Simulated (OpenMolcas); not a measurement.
# BNH3O (SMILES N[B]O): UHF/3-21G (RICD fitting, PCM dimethylsulfoxide)

Aim: the adiabatic doublet–quartet gap of BNH3O at UHF/3-21G (RICD fitting, PCM dimethylsulfoxide), from 2 runs. 

The results are computed with OpenMolcas 26.06.

3 further runs of the same task are left out: 1 for a known fault of the program, 2 set aside as unsound or not needed.

### 1 The structure to begin with

BNH3O has 6 atoms, charge 0, and is taken as a doublet. SMILES: `N[B]O`. All atoms were displaced at random from a relaxed shape. The run starts from this shape.

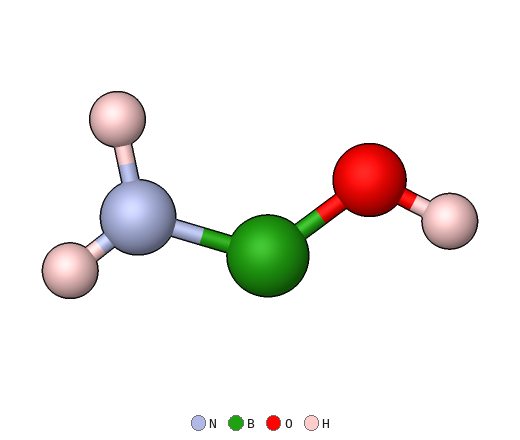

Viewed from a chosen angle; nitrogen light blue, boron green, oxygen red, hydrogen pink.

### 2 A structure relaxation at UHF/3-21G (RICD fitting, PCM dimethylsulfoxide)

mol.inp reads:

```
* BH3NO Hartree-Fock

&GATEWAY
  Coord
  6
  bohr
  N     -1.57364108     0.31355092    -1.10712440
  B      0.09045741    -0.91026218     0.62808071
  O      2.41563502    -0.16638283     1.27428390
  H     -3.16066332    -0.21476170    -1.50370988
  H     -0.97588481     2.01316115    -1.96332340
  H      3.23890365    -1.15136099     2.52627659
  Basis = 3-21G
  Group = NoSym
  RICD
  RF-Input
  PCM-Model
  Solvent=dimethylsulfoxide
  End of RF-Input
>>> EXPORT MOLCAS_MAXITER=60
>>> Do While

&SEWARD

&SCF
  UHF
  Spin = 2
  PrOrbitals = 0

&SLAPAF
>>> EndDo
```

Command:

```sh
$ export MOLCAS_MEM=1860
$ pymolcas mol.inp > mol.log
```

The log of the run:

```text
--- Start Module: gateway ---
[...]
--- Stop Module: gateway /rc=_RC_ALL_IS_WELL_ ---
[...]
      Basis functions           33
[...]
       Convergence after  13 Iterations
[...]
::    Total SCF energy                               -154.9172899662
[...]
 *              Molecular gradients               *
 **************************************************
  Irreducible representation: a
 ------------------------------------------------------------------------------------------
                              X                       Y                       Z
 ------------------------------------------------------------------------------------------
  N1               -1.40597503397258E-01   -6.44855924210364E-02   -2.51962551174438E-02
  B2                5.61186927711934E-02    1.05458599924981E-02    2.11475681356283E-02
  O3               -2.21834219167540E-02   -2.59834028112458E-02    8.05246394675296E-03
  H4                1.09320777810527E-01    3.71124121417125E-02    2.73151959778434E-02
  H5                1.39154228352595E-02    2.90666022955208E-02   -1.20979265048238E-02
  H6               -1.75794130557538E-02    1.29653734930508E-02   -1.90366436330205E-02
 ------------------------------------------------------------------------------------------
[...]
--- Start Module: slapaf ---
[...]
 Geometry is converged in  14 iterations to a Minimum Structure
*****************************************************************************************************************
*****************************************************************************************************************
++ Geometry section
********************************************************************************
  Geometrical information of the final structure
********************************************************************************
  NOTE: on convergence the final predicted structure will be printed here.
  This is not identical to the structure printed in the head of the output.
 *********************************************************
[...]
--- Stop Module: slapaf /rc=_RC_INVOKED_OTHER_MODULE_ ---
--- Start Module: last_energy ---
[...]
       Convergence after   7 Iterations
[...]
::    Total SCF energy                               -154.9322433985
[...]
      Total spin, S                                     0.5021183749
[...]
      Total electronic charge=   23.000000
      Total            charge=   -0.000000
[...]
      Dipole Moment (debye):
      Origin of the operator (angstrom)=    0.2024   -0.0794    0.1406
                   X= -6.3119E-01               Y= -3.5325E-01               Z= -8.7582E-02           Total=  7.2860E-01
      Quadrupole Moment (debye*angstrom):
[...]
--- Stop Module: last_energy /rc=_RC_ALL_IS_WELL_ ---
[...]
```

Run time: 32 s. Hardware: 1 thread of Arm Neoverse V1, shared host; peak memory 0.22 GiB.

The path in brief:

```
step  energy from the first frame kept (eV)  largest force (eV/Å)
   0                                 0.0000                8.0588
   1                                -0.3760                1.6754
   2                                -0.4025                0.2924
   3                                -0.4064                0.1321
   4                                -0.4069                0.0303
   5                                -0.4071                0.0188
   6                                -0.4069                0.0178
   7                                -0.4069                0.0156
   8                                -0.4069                0.0158
   9                                -0.4069                0.0161
  10                                -0.4069                0.0164
  11                                -0.4069                0.0166
  12                                -0.4069                0.0168
  13                                -0.4069                0.0167
```

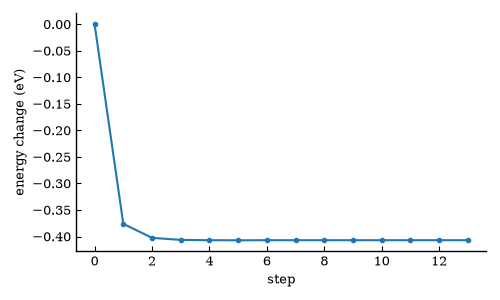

Energy along the run.

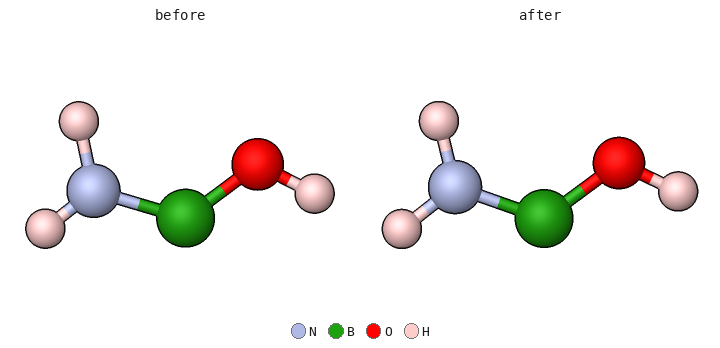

Before and after, at one scale.

After the run. Bond lengths: N1–B2 1.404 Å, B2–O3 1.384 Å, N1–H4 1.005 Å, N1–H5 1.009 Å, O3–H6 0.975 Å. Angles: N1–B2–O3 124.0°, B2–N1–H4 122.3°, B2–N1–H5 123.2°, B2–O3–H6 117.9°, H4–N1–H5 114.5°.

### 3 The quartet

mol.inp reads:

```
>>> EXPORT MOLCAS_PRINT=2

&gateway
 coord
 6
 bohr
 N     -1.57364108     0.31355092    -1.10712440
 B      0.09045741    -0.91026218     0.62808071
 O      2.41563502    -0.16638283     1.27428390
 H     -3.16066332    -0.21476170    -1.50370988
 H     -0.97588481     2.01316115    -1.96332340
 H      3.23890365    -1.15136099     2.52627659
 basis=3-21G
 group=NoSym
 ricd
 rf-input
 PCM-Model
 Solvent=dimethylsulfoxide
 End of RF-Input
>>> EXPORT MOLCAS_MAXITER=60
>>> Do While

&seward

&scf
 uhf
 spin=4
 prorbitals=0

&slapaf
>>> EndDo
```

Command:

```sh
$ export MOLCAS_MEM=1860
$ pymolcas mol.inp > mol.log
```

The log of the run:

```text
--- Start Module: gateway ---
[...]
--- Stop Module: gateway /rc=_RC_ALL_IS_WELL_ ---
[...]
      Basis functions           33
[...]
       Convergence after  17 Iterations
[...]
::    Total SCF energy                               -154.7043868259
[...]
 *              Molecular gradients               *
 **************************************************
  Irreducible representation: a
 ------------------------------------------------------------------------------------------
                              X                       Y                       Z
 ------------------------------------------------------------------------------------------
  N1               -6.47255894005805E-02   -1.37381499030260E-01    6.60929493389912E-02
  B2                2.26700923012375E-02    1.20693632084362E-01   -7.46320808017719E-02
  O3               -8.17435859259010E-02   -5.48689533152467E-02   -6.58747111854652E-05
  H4                1.22568971761687E-01    4.20448652304463E-02    3.02168785653505E-02
  H5                1.07226715213048E-02    1.40810692310271E-02   -3.52690811604939E-03
  H6               -1.18362273875550E-02    1.04811940079086E-02   -1.57299433845601E-02
 ------------------------------------------------------------------------------------------
[...]
--- Start Module: slapaf ---
[...]
 Geometry is converged in  27 iterations to a Minimum Structure
*****************************************************************************************************************
*****************************************************************************************************************
++ Geometry section
********************************************************************************
  Geometrical information of the final structure
********************************************************************************
  NOTE: on convergence the final predicted structure will be printed here.
  This is not identical to the structure printed in the head of the output.
 *********************************************************
[...]
--- Stop Module: slapaf /rc=_RC_INVOKED_OTHER_MODULE_ ---
--- Start Module: last_energy ---
[...]
       Convergence after   6 Iterations
[...]
::    Total SCF energy                               -154.7800733287
[...]
      Total spin, S                                     1.5021048140
[...]
      Total electronic charge=   23.000000
      Total            charge=   -0.000000
[...]
      Dipole Moment (debye):
      Origin of the operator (angstrom)=    0.3609   -0.1947    0.0020
                   X= -6.0937E+00               Y=  3.3666E+00               Z= -2.9341E-01           Total=  6.9680E+00
      Quadrupole Moment (debye*angstrom):
[...]
--- Stop Module: last_energy /rc=_RC_ALL_IS_WELL_ ---
[...]
```

Wall time 65 s (1 thread of Arm Neoverse V1, shared host); peak memory 0.22 GiB.

The path in brief:

```
step  energy from the first frame kept (eV)  largest force (eV/Å)
   0                                 0.0000                8.5167
   2                                -1.5577                0.7788
   4                                -1.6297                0.3693
   6                                -1.7570                0.5238
   8                                -1.8672                0.2373
  10                                -1.9316                0.6401
  12                                -2.0177                0.3850
  14                                -2.0568                0.3258
  16                                -2.0561                0.2764
  18                                -2.0590                0.0734
  20                                -2.0597                0.0706
  22                                -2.0599                0.0712
  24                                -2.0596                0.0697
  26                                -2.0595                0.0689
```

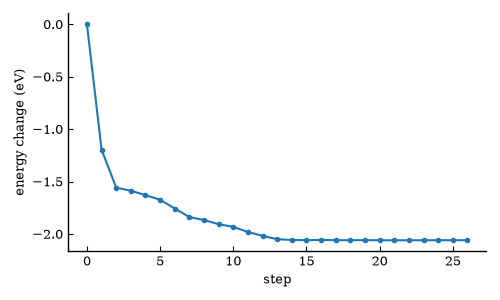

Energy along the run.

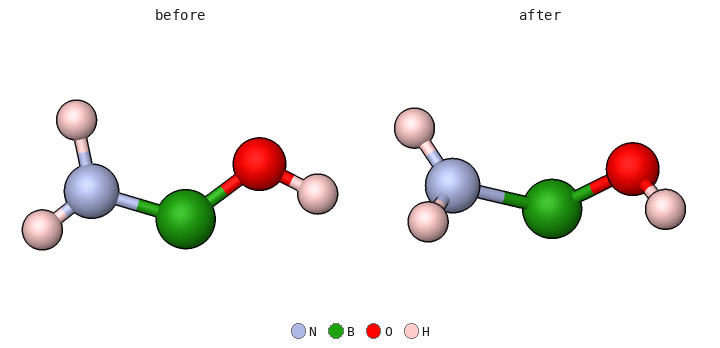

Before and after, at one scale.

After the run. Bond lengths: N1–B2 1.659 Å, B2–O3 1.437 Å, N1–H4 1.025 Å, N1–H5 1.024 Å, O3–H6 0.975 Å. Angles: N1–B2–O3 116.0°, B2–N1–H4 123.3°, B2–N1–H5 122.7°, B2–O3–H6 115.1°, H4–N1–H5 113.4°.

### 4 Summary of results

Level: UHF/3-21G (RICD fitting, PCM dimethylsulfoxide).

| quantity | value |
| --- | --- |
| doublet: total energy at the end | -154.93224 Eh |
| doublet: dipole moment | 0.73 D |
| doublet: HOMO energy (highest over α and β) | -8.52 eV |
| doublet: LUMO energy (lowest over α and β) | 4.20 eV |
| doublet: ⟨S²⟩ | 0.754 |
| quartet: total energy at the end | -154.78007 Eh |
| quartet: dipole moment | 6.97 D |
| quartet: HOMO energy (highest over α and β) | -6.06 eV |
| quartet: LUMO energy (lowest over α and β) | 2.05 eV |
| quartet: ⟨S²⟩ | 3.758 |
| adiabatic energy of the quartet above the doublet (no zero-point term) | 4.141 eV |

What this shows: The adiabatic energy of the quartet above the doublet (no zero-point term) is 4.14 eV (95 kcal/mol). The optimisation (doublet) took 13 steps and changed the energy by -0.407 eV. Mulliken charges (doublet) run from -0.98 on N1 to +0.60 on B2. The optimisation (quartet) took 26 steps and changed the energy by -2.059 eV.
